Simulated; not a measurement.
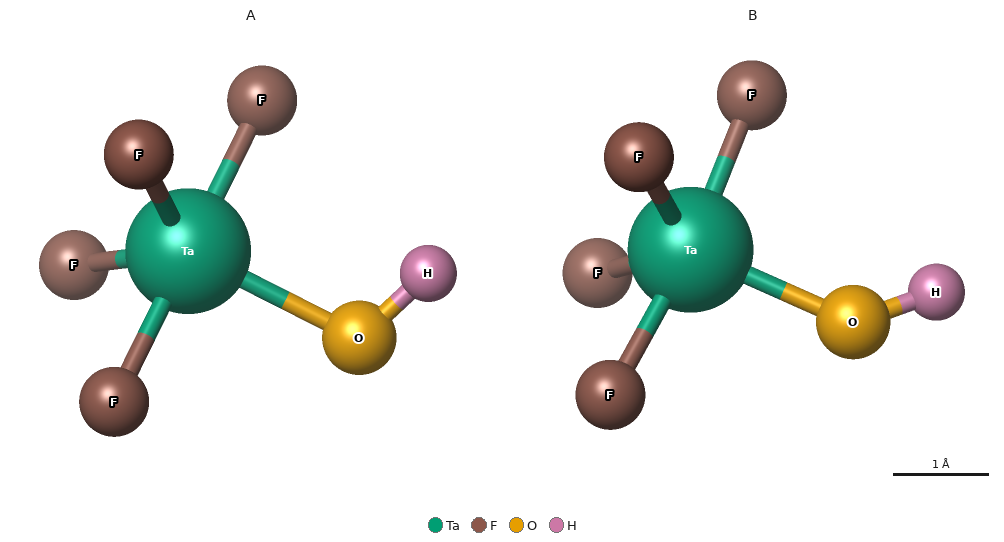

Two geometries of TaHOF4, drawn at one scale. One is the start of a relaxation, the other its converged end. The picture is a ball-and-stick view, seen at a tilt.

All numbers below come from RKS r2SCAN-D4/def2-SVP. Set-up: no spin polarisation; force threshold 0.02 eV/Å; at most 40 steps.

> Which geometry has the lower energy?

Structure B is the relaxed one. The run prepares the start of a later molecular dynamics calculation, from a guessed geometry. The H atom moves most after the best rigid fit: 0.35 Å. Largest moves by element: H 0.35 Å, O 0.25 Å, F 0.24 Å, Ta 0.05 Å. Near-neighbour distances that change, for instance: O–Ta 2.020 → 1.875 Å, F–Ta 1.930 → 1.872 Å, H–O 1.010 → 0.966 Å, F–Ta 1.930 → 1.898 Å. Bond angles that change, for instance: Ta–O–H 109.5° → 133.4°, F–Ta–F 180.0° → 173.3°, F–Ta–F 120.0° → 126.3°. Among other motions, groups turn about O–Ta by about 35°. After 7 geometry steps the energy has fallen by 12.0 kcal/mol. The largest force component goes from 2.7 to 0.016 eV/Å.

Time and hardware: the r2SCAN-D4/def2-SVP relaxation behind this (7 atoms in its input) took 33 s of wall time on 2 threads of AMD EPYC 7R32 (Zen 2), with a peak memory of 0.19 GiB. The host was shared, and the program was a development build.
